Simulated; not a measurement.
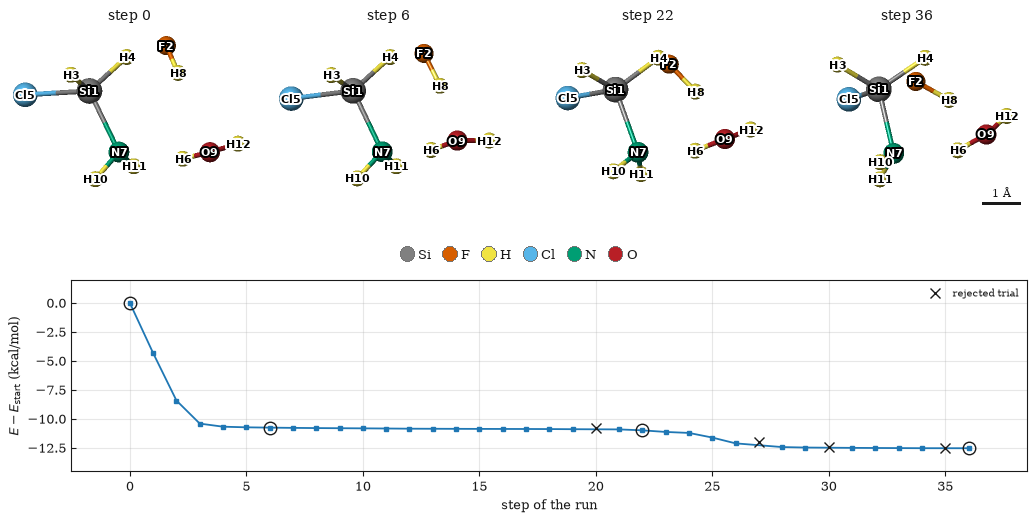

Frames of a relaxation of SiNH7OClF, marked on the history of the run. Style: ball-and-stick. Shown from a free direction.

The run was meant to prepare an end point of a later path (reaction) calculation, from a guessed geometry; whether the relaxed structure still is that end point isn't judged here.

Theory: RKS PBE-D4/def2-SVP.

Input file:
```yaml
crystal:
  periodic: [false, false, false]
  atoms:
    - { symbol: Si, position_ang: [-0.094457, 0.53419, -1.51516] }
    - { symbol: F, position_ang: [-0.11972, -2.220443, -0.37599] }
    - { symbol: H, position_ang: [1.120458, -0.293382, -1.750797] }
    - { symbol: H, position_ang: [-1.411562, -0.154522, -1.622632] }
    - { symbol: Cl, position_ang: [-0.080449, 2.045718, -2.976578] }
    - { symbol: H, position_ang: [0.3494, -0.275192, 1.871512] }
    - { symbol: "N", position_ang: [0.02523, 1.217872, 0.139195] }
    - { symbol: H, position_ang: [0.270427, -2.119329, 0.45043] }
    - { symbol: O, position_ang: [0.395307, -1.0698, 2.438797] }
    - { symbol: H, position_ang: [0.875357, 1.772723, 0.298566] }
    - { symbol: H, position_ang: [-0.782041, 1.789591, 0.410729] }
    - { symbol: H, position_ang: [-0.547949, -1.227327, 2.631928] }
basis:
  gaussian: { orbitals: def2-SVP }
hamiltonian:
  xc: pbe
  dispersion: d4
relax:
  f_tol: 0.03
  max_steps: 50
```

Launched with:
```bash
dft run input.yaml --threads 2 --pin off --max-ram 3072MiB --backend cpu --events-out ev --progress --plain --runs-dir out
```

Describe the path.

Over 32 accepted moves (36 points after the start) the energy falls by 12.5 kcal/mol. The largest force component goes from 1.5 to 0.027 eV/Å. The line search rejected the trial steps at points 20, 27, 30, 35 of the run, counted from 0. The forces were under the threshold at step 8 (counted from 0), but the run went on from there. The largest move after the best rigid fit is that of Cl5, 1.34 Å. Largest moves by element: Cl 1.34 Å, F 1.30 Å, H 1.14 Å, O 0.92 Å, N 0.45 Å, Si 0.37 Å. Among the contacts that change: H8–O9 2.252 → 1.455 Å, Si1–F2 2.981 → 2.410 Å, F2–H8 0.919 → 1.014 Å, H6–O9 0.977 → 1.020 Å. Among the angles between lasting bonds that change: Cl5–Si1–N7 111.5° → 101.4°, H3–Si1–N7 107.7° → 116.1°, H4–Si1–N7 107.6° → 112.7°. Among other motions, groups turn about Si1–N7 by about 70°. Cost: 70 s on 2 threads of Intel(R) Xeon(R) Platinum 8488C (Sapphire Rapids) (shared host), peak memory 0.2 GiB. From step 0 to 6: O9 moves most (0.47 Å), energy −10.8 kcal/mol. From step 6 to 22: F and H atoms move most (0.57 Å), energy −0.23 kcal/mol. From step 22 to 36: H11 moves most (0.62 Å), energy −1.54 kcal/mol.
